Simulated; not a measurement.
In4Sb3As: geometry relaxation (part 1 of 2)

System: In4Sb3As (8 atoms in the cell).
Method: DFT PBE, scalar-relativistic, plane waves, PAW, no spin polarisation.

The structure was made by a generator, so it may or may not be a known phase. Figures and captions count atoms from 1; the log counts them from 0 in places.

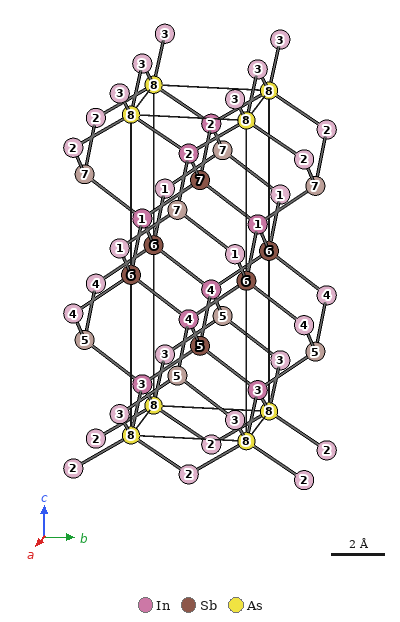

Figure 1. The input geometry (ball-and-stick view of the cell of the calculation, seen slightly off an axis; neighbours outside the cell are drawn fainter; atoms are numbered from 1 in the order of the input). An atom can appear more than once, as a periodic image.

### Input file
```yaml
crystal:
  lattice:
    - [4.5218678146, 0.0, 0.0]
    - [0.0, 4.5218678146, 0.0]
    - [0.0, 0.0, 12.766879627]
  atoms:
    - { symbol: In, position: [0.5, 0.0, 0.6293559378] }
    - { symbol: In, position: [0.0, 0.5, 0.8875111432] }
    - { symbol: In, position: [0.5, 0.0, 0.1124888568] }
    - { symbol: In, position: [0.0, 0.5, 0.3706440622] }
    - { symbol: Sb, position: [0.5, 0.5, 0.2416655202] }
    - { symbol: Sb, position: [0.0, 0.0, 0.5] }
    - { symbol: Sb, position: [0.5, 0.5, 0.7583344798] }
    - { symbol: As, position: [0.0, 0.0, 0.0] }
basis:
  ecutwfc: 420
kpoints:
  mp_grid: { grid: [8, 8, 4] }
hamiltonian:
  xc: pbe
scf:
  occupations: { method: gaussian, width: 0.1 }
output:
  forces: true
  stress: true
  eigenvalues: true
relax:
  adjacent_minimum: "off"
  f_tol: 0.01
  max_steps: 30
  cell: { stress_tol: 0.1, fix: [volume] }
```

Run as:
```bash
dft run input.yaml --threads 4 --pin off --max-ram 8192MiB --backend cpu --events-out ev --progress --plain --runs-dir out
```

### The program's output
```
Engine: dft, x86_64-unknown-linux-gnu
Pseudopotentials: kind: paw
Pseudopotential: In, paw, valence charge 13, recommended cutoff 420 eV (normal), In.paw
Pseudopotential: Sb, paw, valence charge 15, recommended cutoff 420 eV (normal), Sb.paw
Pseudopotential: As, paw, valence charge 15, recommended cutoff 420 eV (normal), As.paw
Functional definition: PBE
  parameter kappa = 0.804
  parameter beta = 0.06672455060314922
  exchange = pbe_x(kappa = kappa, mu = beta*pi^2/3)
  correlation = pbe_c(beta = beta)
Crystal: 8 atoms, lattice volume = 261.048 Å³
Basis set: ecut = 420 eV, 5083 PW (Γ), exchange–correlation on 64×64×180 points (8 copies of the dense FFT grid, shifted against one another)
Bands: 68, of which v1, the nominal top of the filled ones, is band 56 counted from 1 (55 counted from 0)
Symmetry: 8 space group operations
Space group: P-4m2 (ITA 115), of the structure as read, at distance tolerance 6.4e-5 Å
k-points: 45 of 256 (time reversal used)
Non-local potential: In, projectors of the file, l = 0: 2, l = 1: 2, l = 2: 2, l = 3: 2
Non-local potential: Sb, projectors of the file, l = 0: 2, l = 1: 2, l = 2: 2, l = 3: 2
Non-local potential: As, projectors of the file, l = 0: 2, l = 1: 2, l = 2: 3, l = 3: 1
PAW form: soft (Blöchl's): semilocal exchange-correlation on the pseudo side does not see the compensation charge
PAW one-centre angular grid: In, 590 points (default); XC on 64 Gauss nodes
PAW one-centre angular grid: Sb, 590 points (default); XC on 64 Gauss nodes
PAW one-centre angular grid: As, 590 points (default); XC on 64 Gauss nodes
Initial density: superposition of atomic densities (neutral atoms: chi_scale 0, normalization atom), corrected by the library's trained network
Initial wavefunctions: pseudopotential atomic-orbital guess
Functional: x = pbe(κ = 0.804, μ = 0.2195149727645171), c = pbe(β = 0.06672455060314922)
SCF iter   1: F=—  HF=-46701.987069 eV  |F-HF|=—  |Δ(HF+E_count)|=         —  Δρ=1.98e-3  dr2=2.65e-2  ethr=1.77e-3  ⟨swp⟩=6.4  Hψ=12173  notcnv=0  defer=3
preconditioner: auto → Resta (q_TF=auto, 2.369 Å⁻¹)  ε∞=3.1  [insulator: Δε(μ)=0.315 eV  Ē_g=13.487 eV  σ=0.100 eV  W_gap=0.73  n_scr=56 (ndim 8)  ℏωp=19.5 eV  f_vac=0.110  D(μ)=0.17/eV (n_scr^D=0)  ε∞_Penn≈3.1]
SCF iter   2: F=—  HF=-46701.976614 eV  |F-HF|=—  |Δ(HF+E_count)|=   1.05e-2  Δρ=9.61e-4  dr2=5.64e-3  ethr=2.37e-5  ⟨swp⟩=2.0  Hψ=5135  notcnv=0  defer=3
SCF iter   3: F=—  HF=-46701.976375 eV  |F-HF|=—  |Δ(HF+E_count)|=   2.39e-4  Δρ=3.57e-4  dr2=1.56e-3  ethr=5.04e-6  ⟨swp⟩=2.0  Hψ=3460  notcnv=0  defer=3
SCF iter   4: F=—  HF=-46701.976566 eV  |F-HF|=—  |Δ(HF+E_count)|=   1.92e-4  Δρ=1.89e-4  dr2=1.88e-4  ethr=1.40e-6  ⟨swp⟩=2.0  Hψ=3287  notcnv=0  defer=3
SCF iter   5: F=—  HF=-46701.976698 eV  |F-HF|=—  |Δ(HF+E_count)|=   1.32e-4  Δρ=7.46e-5  dr2=3.79e-5  ethr=1.68e-7  ⟨swp⟩=3.0  Hψ=4857  notcnv=0  defer=3
SCF iter   6: F=—  HF=-46701.976813 eV  |F-HF|=—  |Δ(HF+E_count)|=   1.15e-4  Δρ=2.23e-5  dr2=1.51e-6  ethr=3.38e-8  ⟨swp⟩=2.0  Hψ=3511  notcnv=0  defer=3
SCF iter   7: F=-46701.976817 eV  HF=-46701.976817 eV  |F-HF|=1.80e-7  |Δ(HF+E_count)|=   3.89e-6  Δρ=4.74e-6  dr2=7.27e-8  ethr=8.93e-11  ⟨swp⟩=8.9  Hψ=16589  notcnv=0
SCF 1 converged in 7 iterations: F = -46701.976817 eV  dr2 = 7.27e-8
  greatest PAW one-centre occupation: 0.999 electrons in one spin orbital (limit 2), on the As atom at site 7 (counted from 0), in its partial waves of l = 2
relax step   1: F+E_penalty+E_count = -46701.97681702 eV  Δ(F+E_penalty+E_count) = +0.000e0 eV  max|allowed force component| = 1.949e-2 eV/Å  Δτ_max = 0.0000 Å  P = +2.816 GPa  Ω = 261.048 Å³  fix = [volume]  reactions: volume +2.816 GPa  (7 SCF iters, dr2 threshold 1.00e-7 eV, accepted)
Initial density: handed on by an earlier stage of this run
Initial wavefunctions: those handed on with the density
iter 1 solved again at ethr=1.07e-7 eV; its pass at ethr=3.10e-3 eV (dr2=1.20e-4 eV) is discarded
SCF iter   1: F=—  HF=-46701.976652 eV  |F-HF|=—  |Δ(HF+E_count)|=         —  Δρ=3.08e-4  dr2=1.19e-4  ethr=1.07e-7  ⟨swp⟩=3.0  Hψ=13342  notcnv=0
preconditioner: auto → Resta (q_TF=auto, 2.369 Å⁻¹)  ε∞=3.1  [insulator: Δε(μ)=0.323 eV  Ē_g=13.467 eV  σ=0.100 eV  W_gap=0.72  n_scr=56 (ndim 8)  ℏωp=19.5 eV  f_vac=0.099  D(μ)=0.17/eV (n_scr^D=0)  ε∞_Penn≈3.1]
SCF iter   2: F=—  HF=-46701.976626 eV  |F-HF|=—  |Δ(HF+E_count)|=   2.63e-5  Δρ=1.48e-4  dr2=3.29e-5  ethr=1.06e-7  ⟨swp⟩=2.0  Hψ=3780  notcnv=0
SCF iter   3: F=—  HF=-46701.976628 eV  |F-HF|=—  |Δ(HF+E_count)|=   1.74e-6  Δρ=2.43e-5  dr2=1.60e-6  ethr=2.94e-8  ⟨swp⟩=2.2  Hψ=3886  notcnv=0
SCF iter   4: F=—  HF=-46701.976690 eV  |F-HF|=—  |Δ(HF+E_count)|=   6.25e-5  Δρ=5.13e-6  dr2=1.72e-7  ethr=1.43e-9  ⟨swp⟩=2.0  Hψ=3780  notcnv=0
SCF iter   5: F=—  HF=-46701.976690 eV  |F-HF|=—  |Δ(HF+E_count)|=   8.05e-8  Δρ=2.54e-6  dr2=1.28e-7  ethr=2.12e-11  ⟨swp⟩=6.7  Hψ=11890  notcnv=0
SCF iter   6: F=-46701.976690 eV  HF=-46701.976690 eV  |F-HF|=1.43e-9  |Δ(HF+E_count)|=   4.10e-9  Δρ=8.95e-7  dr2=3.56e-9  ethr=2.12e-11  ⟨swp⟩=3.1  Hψ=9872  notcnv=0
SCF 2 converged in 6 iterations: F = -46701.976690 eV  dr2 = 3.56e-9
relax step   2: F+E_penalty+E_count = -46701.97669017 eV  Δ(F+E_penalty+E_count) = +1.269e-4 eV  max|allowed force component| = 3.557e-2 eV/Å  Δτ_max = 0.0078 Å  P = +2.811 GPa  Ω = 261.048 Å³  fix = [volume]  (6 SCF iters, dr2 threshold 2.37e-8 eV, rejected (line search))
iter 1 solved again at ethr=4.46e-8 eV; its pass at ethr=3.10e-3 eV (dr2=4.99e-5 eV) is discarded
SCF iter   1: F=—  HF=-46701.976811 eV  |F-HF|=—  |Δ(HF+E_count)|=         —  Δρ=1.99e-4  dr2=4.98e-5  ethr=4.46e-8  ⟨swp⟩=3.0  Hψ=12752  notcnv=0
preconditioner: auto → Resta (q_TF=auto, 2.369 Å⁻¹)  ε∞=3.1  [insulator: Δε(μ)=0.327 eV  Ē_g=13.467 eV  σ=0.100 eV  W_gap=0.72  n_scr=56 (ndim 8)  ℏωp=19.5 eV  f_vac=0.099  D(μ)=0.17/eV (n_scr^D=0)  ε∞_Penn≈3.1]
SCF iter   2: F=—  HF=-46701.976805 eV  |F-HF|=—  |Δ(HF+E_count)|=   5.63e-6  Δρ=9.60e-5  dr2=1.38e-5  ethr=4.44e-8  ⟨swp⟩=2.0  Hψ=3783  notcnv=0
SCF iter   3: F=—  HF=-46701.976806 eV  |F-HF|=—  |Δ(HF+E_count)|=   7.34e-7  Δρ=1.55e-5  dr2=6.31e-7  ethr=1.23e-8  ⟨swp⟩=2.2  Hψ=3862  notcnv=0
SCF iter   4: F=—  HF=-46701.976869 eV  |F-HF|=—  |Δ(HF+E_count)|=   6.38e-5  Δρ=3.21e-6  dr2=5.73e-8  ethr=5.63e-10  ⟨swp⟩=2.0  Hψ=3780  notcnv=0
SCF iter   5: F=—  HF=-46701.976869 eV  |F-HF|=—  |Δ(HF+E_count)|=   3.59e-8  Δρ=1.55e-6  dr2=6.23e-8  ethr=5.12e-11  ⟨swp⟩=2.0  Hψ=3772  notcnv=0
SCF iter   6: F=—  HF=-46701.976869 eV  |F-HF|=—  |Δ(HF+E_count)|=   1.94e-9  Δρ=4.09e-7  dr2=9.49e-10  ethr=5.12e-11  ⟨swp⟩=2.0  Hψ=3362  notcnv=0
SCF iter   7: F=-46701.976869 eV  HF=-46701.976869 eV  |F-HF|=1.67e-10  |Δ(HF+E_count)|=   1.06e-9  Δρ=1.57e-7  dr2=1.24e-10  ethr=1.00e-12  ⟨swp⟩=5.0  Hψ=11362  notcnv=0
SCF 3 converged in 7 iterations: F = -46701.976869 eV  dr2 = 1.24e-10
relax step   3: F+E_penalty+E_count = -46701.97686949 eV  Δ(F+E_penalty+E_count) = -5.247e-5 eV  max|allowed force component| = 3.949e-4 eV/Å  Δτ_max = 0.0028 Å  P = +2.814 GPa  Ω = 261.048 Å³  energy of the carried Pulay correction = -9.127e-18 eV  fix = [volume]  reactions: volume +2.814 GPa  (7 SCF iters, accepted)
Initial wavefunctions: pseudopotential atomic-orbital guess (no wavefunctions were taken with the density)
iter 1 solved again at ethr=2.66e-7 eV; its pass at ethr=3.10e-3 eV (dr2=2.98e-4 eV) is discarded
SCF iter   1: F=—  HF=-46701.976797 eV  |F-HF|=—  |Δ(HF+E_count)|=         —  Δρ=9.70e-7  dr2=1.24e-9  ethr=2.66e-7  ⟨swp⟩=3.0  Hψ=19983  notcnv=0
eigensolver tolerance schedule: the retry pair's looser diagonalisation over-reported the residual by 241084.56 of it (diagonalisation noise at an unbounded share of the residual, at the tolerance the schedule requests for it); recorded, not acted on — ethr = c·dr2/N_el stays at c = 1.0e-1
preconditioner: auto → Resta (q_TF=auto, 2.369 Å⁻¹)  ε∞=3.1  [insulator: Δε(μ)=0.327 eV  Ē_g=13.467 eV  σ=0.100 eV  W_gap=0.73  n_scr=56 (ndim 8)  ℏωp=19.5 eV  f_vac=0.099  D(μ)=0.17/eV (n_scr^D=0)  ε∞_Penn≈3.1]
SCF iter   2: F=—  HF=-46701.976870 eV  |F-HF|=—  |Δ(HF+E_count)|=   7.30e-5  Δρ=5.76e-7  dr2=4.15e-10  ethr=1.11e-12  ⟨swp⟩=4.1  Hψ=9190  notcnv=0
SCF iter   3: F=-46701.976870 eV  HF=-46701.976870 eV  |F-HF|=7.28e-11  |Δ(HF+E_count)|=  1.53e-10  Δρ=3.47e-7  dr2=1.42e-10  ethr=1.00e-12  ⟨swp⟩=7.4  Hψ=12753  notcnv=0
SCF 4 converged in 3 iterations: F = -46701.976870 eV  dr2 = 1.42e-10
relax step   4: F+E_penalty+E_count = -46701.97686987 eV  Δ(F+E_penalty+E_count) = -3.718e-7 eV  max|allowed force component| = 3.948e-4 eV/Å  Δτ_max = 0.0000 Å  P = +2.814 GPa  Ω = 261.048 Å³  fix = [volume]  reactions: volume +2.814 GPa  stress off target by 2.93e-4 GPa on what of the cell is left free  SCF on the basis re-selected at this cell (its energy is not comparable with the rows above)  (3 SCF iters)
```

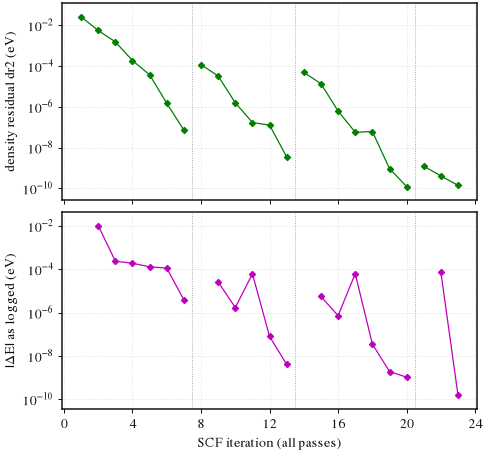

Figure 2. Convergence of the self-consistent field: density residual dr2 and size of the energy change against the SCF iteration. The dotted lines part the SCF passes of the relaxation: geometry steps, rejected trials and re-solves on a re-selected basis. The passes take 7, 6, 7 and 3 iterations.

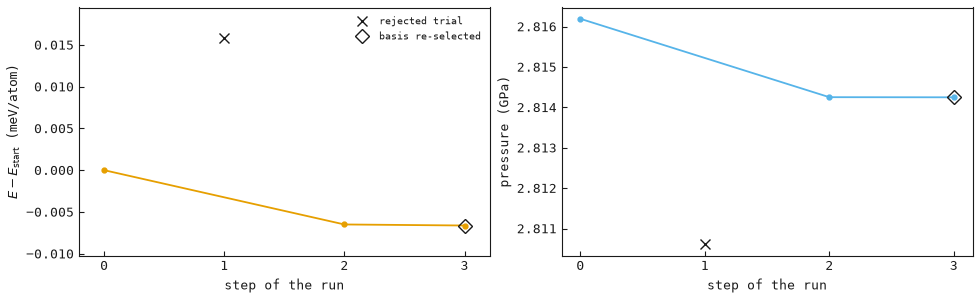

Figure 3. Progress of the relaxation, step by step (the first geometry is step 0 here and step 1 in the log). The atoms keep their places (all moves are under 0.005 Å). The cell stays as it was. The space group stays P-4m2 (No. 115). Over 2 geometry steps the energy falls by next to nothing (0.0 meV per atom). Largest force component: 0.019 eV/Å at the start, 0.0004 eV/Å at the end. The pressure goes from 2.82 to 2.81 GPa. The line search rejected the trial step at point 1 (counted from 0) and went back. A last SCF at the same geometry on a re-selected plane-wave basis shifts the energy by next to nothing (0.0 meV per atom).

```
basis re-selected at this cell: Δ(F+E_penalty+E_count) = -3.718e-7 eV, ΔP = -0.000 GPa vs the last step (what re-selecting the basis moved, of the pressure what is left beyond the Pulay correction that the steps carried, after the strain that the cell walked since its last selection, with what the two solves' SCF thresholds leave and, on support functions, any second-order correction that the steps lacked; it is no measure of the basis error at this ecutwfc). This SCF's stress stands 2.93e-4 GPa from its target on what of the cell is left free (relax.cell.stress_tol is 1.00e-1 GPa) and its largest allowed force component is 3.95e-4 eV/Å (relax.f_tol is 1.00e-2 eV/Å): within both
SCF converged after 3 iterations
Free energy (F): -46701.976870 eV
Harris-Foulkes:  -46701.976870 eV  (|F-HF|=7.28e-11)
Internal energy: -46701.976034 eV  (E = F + TS)
E sigma→0 (E₀):  -46701.976452 eV
Entropy (-TS):   -0.000836 eV (-0.104 meV/atom)
Fermi energy:    7.470531 eV
```

Run time: the PBE fixed-volume relaxation behind this (8 atoms in its input) took 56 s of wall time on 4 threads of Intel Xeon Platinum 8488C (Sapphire Rapids), with a peak memory of 1.1 GiB. The host was shared, so the time is rough. The program was a development build.
